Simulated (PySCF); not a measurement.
Excited-state calculation, with input and output: C5H8Si

The run: excited-state calculation of C5H8Si, SMILES C#CC1([SiH3])CC1. Method and program: TDDFT PBE0/def2-SVPD, vertical, gas phase, core orbitals frozen in the response (PySCF 2.14.0).

The geometry comes from this level: GFN2-xTB.

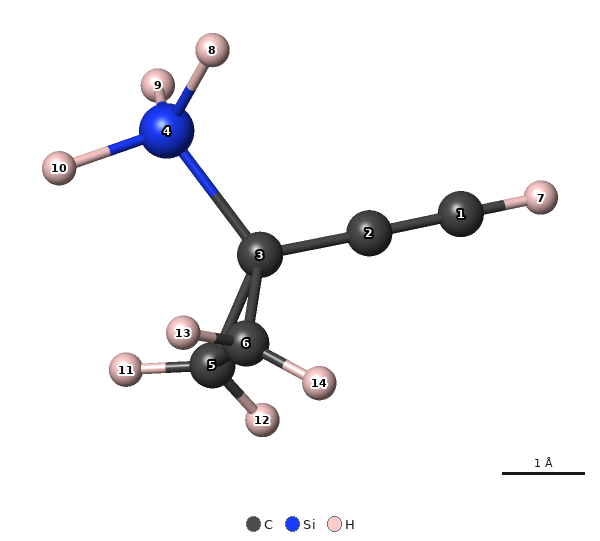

Fig. 1: The input geometry (ball-and-stick view, seen at a tilt; atoms are numbered from 1 in the order of the input).

## Input
```
{"job": {"kind": "uv", "xc": "PBE0", "basis": "def2-SVPD", "nstates": 6, "ntriplets": 2}, "charge": 0, "multiplicity": 1}
C      1.877745     1.530219    -1.147599
C      1.051859     0.835363    -0.625871
C      0.056684     0.016814    -0.012225
Si    -1.727774     0.429975    -0.493455
C      0.431801    -1.423704     0.253847
C      0.346947    -0.465756     1.391264
H      2.602246     2.136455    -1.602632
H     -2.017904     1.808834    -0.097796
H     -1.879957     0.258755    -1.939104
H     -2.601447    -0.502089     0.225577
H     -0.337401    -2.175539     0.153118
H      1.410352    -1.755477    -0.062083
H     -0.480978    -0.553405     2.079535
H      1.267149    -0.140917     1.855257
```

The first line tells a small driver script what to run in PySCF; the rest is the geometry in Å.

Launched with:
```bash
OMP_NUM_THREADS=1 python <driver script> task.json out
```

## Output
```
coarse grid: 12016 points
cycle   1  E = -484.0439254194  dE =  7.085e-01  |g| = 3.423e-01  |ddm| = 1.185e+01
cycle   2  E = -484.0500102895  dE = -6.085e-03  |g| = 3.097e-01  |ddm| = 2.440e+00
cycle   3  E = -484.0773268729  dE = -2.732e-02  |g| = 3.269e-02  |ddm| = 9.451e-01
cycle   4  E = -484.0775181064  dE = -1.912e-04  |g| = 1.909e-02  |ddm| = 1.518e-01
cycle   5  E = -484.0775903989  dE = -7.229e-05  |g| = 9.208e-03  |ddm| = 5.188e-02
cycle   6  E = -484.0776114277  dE = -2.103e-05  |g| = 2.430e-03  |ddm| = 1.827e-02
cycle   7  E = -484.0776128761  dE = -1.448e-06  |g| = 4.104e-04  |ddm| = 7.477e-03
final grid: 110944 points
cycle   8  E = -484.1448952036  dE = -2.959e-05  |g| = 5.774e-03  |ddm| = 1.737e-01
cycle   9  E = -484.1448902329  dE =  4.971e-06  |g| = 7.289e-03  |ddm| = 3.245e-02
cycle  10  E = -484.1449038281  dE = -1.360e-05  |g| = 1.780e-03  |ddm| = 1.467e-02
cycle  11  E = -484.1449046252  dE = -7.971e-07  |g| = 2.838e-04  |ddm| = 3.134e-03
cycle  12  E = -484.1449046435  dE = -1.838e-08  |g| = 9.599e-05  |ddm| = 1.189e-03
cycle  13  E = -484.1449046460  dE = -2.463e-09  |g| = 1.633e-05  |ddm| = 3.687e-04
cycle  14  E = -484.1449046461  dE = -7.651e-11  |g| = 4.375e-06  |ddm| = 7.081e-05
```

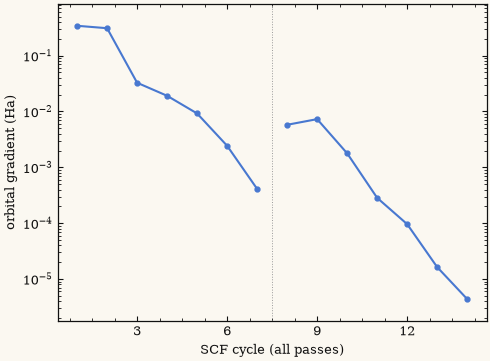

Fig. 2: Convergence of the self-consistent field: orbital gradient against the SCF cycle. The dotted line marks the change from a coarse to the final integration grid. The first 7 cycles use a coarse grid, the final grid takes over at cycle 8, and the field converges after 14 cycles in all.

```
converged SCF energy = -484.1449046461

Static polarisability (au): isotropic 82.710, principal 68.075 81.228 98.829

Singlet excitations
state   eV       nm        f      main configurations
  1   6.2495    198.4   0.00080   H->L 0.44, H->L+1 0.26, H->L+3 0.16
  2   6.5571    189.1   0.01485   H->L+2 0.33, H-1->L 0.33, H-1->L+1 0.12
  3   6.6730    185.8   0.00423   H-1->L+2 0.71, H-1->L+4 0.14, H->L 0.10
  4   6.8275    181.6   0.01734   H->L 0.43, H->L+1 0.36, H->L+3 0.14
  5   6.9336    178.8   0.00933   H-1->L 0.57, H-1->L+1 0.25, H-1->L+3 0.11
  6   7.3086    169.6   0.02083   H->L+3 0.60, H->L+1 0.28, H->L+5 0.09

Triplet excitations (Tamm-Dancoff, eV): 5.2424 5.6853
```

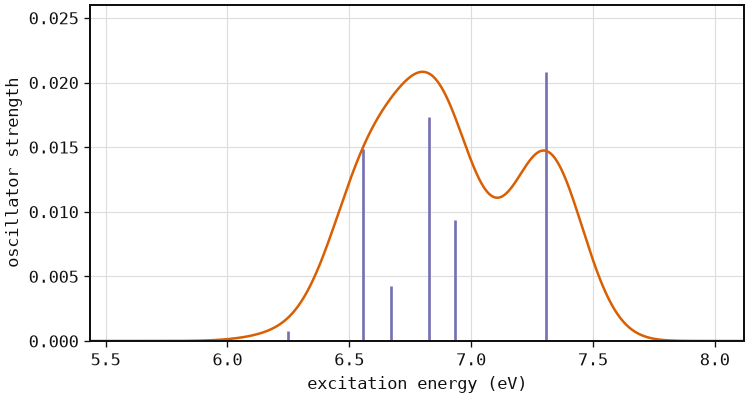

Fig. 3: Computed excitations as sticks (degenerate states added up, dark ones marked on the axis), with a Gaussian envelope of 0.35 eV full width at half maximum, scaled to the tallest. Of the 6 states the lowest lies at 6.25 eV (f = 0.001); the strongest line is at 7.31 eV, or 170 nm (f = 0.021).

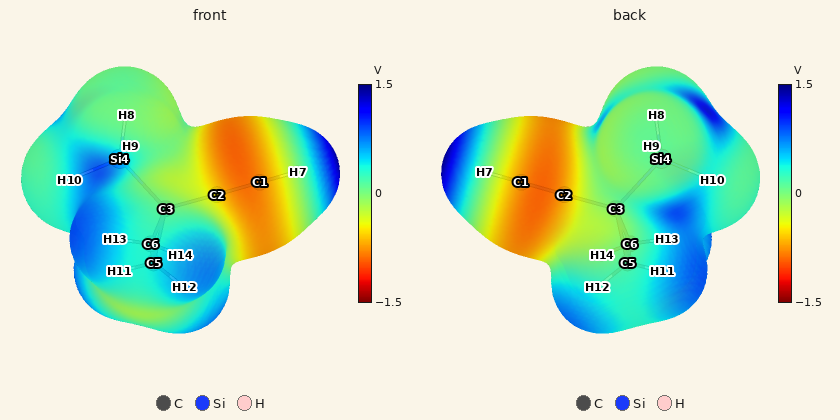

Fig. 4: The electrostatic potential painted on the density surface at 0.002 e/bohr³, seen at a tilt and from behind; the colour scale runs from red (negative) to blue (positive). A positive charge is drawn to the negative regions and a negative charge to the positive ones. Its dipole moment is 0.93 D.

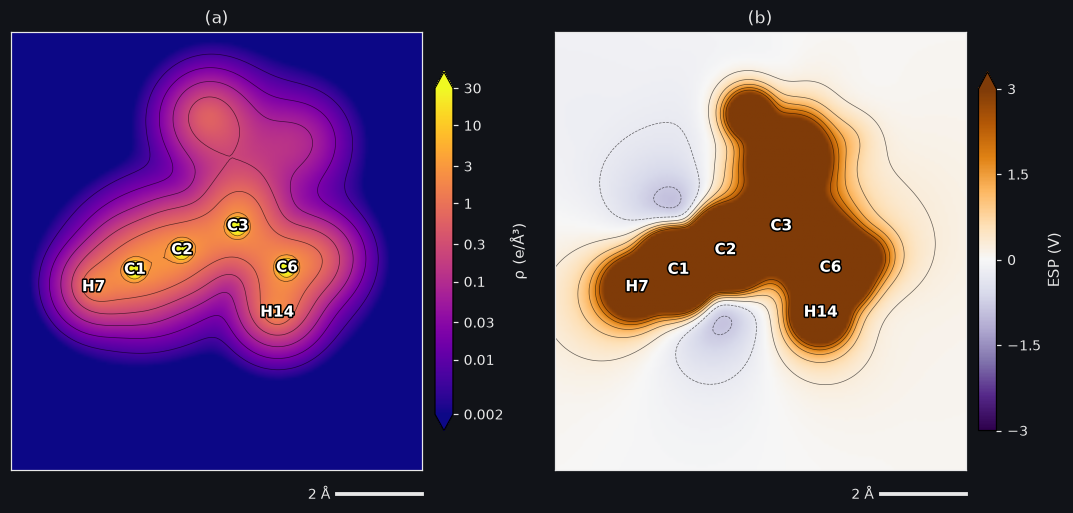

Fig. 5: (a) electron density; (b) molecular electrostatic potential on the plane of atoms C3, C6 and H14. The section cuts through C and H sites. C–C (1.20 Å): ρ at the midpoint is about 2.7 e/Å³.

## Results in brief

```json
{"quantity": "outcome", "value": "converged"}
{"quantity": "total energy", "value": "−484.144905 hartree"}
{"quantity": "HOMO", "value": "−7.33 eV"}
{"quantity": "LUMO", "value": "0.44 eV"}
{"quantity": "dipole moment", "value": "0.93 D"}
{"quantity": "mean polarisability", "value": "82.71 a.u."}
{"quantity": "lowest singlet excitation", "value": "6.25 eV"}
{"quantity": "hardware", "value": "1 CPU thread, shared host"}
{"quantity": "wall time", "value": "57 s"}
{"quantity": "peak memory", "value": "0.77 GiB"}
```

Hardware used: one thread of AMD EPYC 7571. The machine was shared with other jobs.
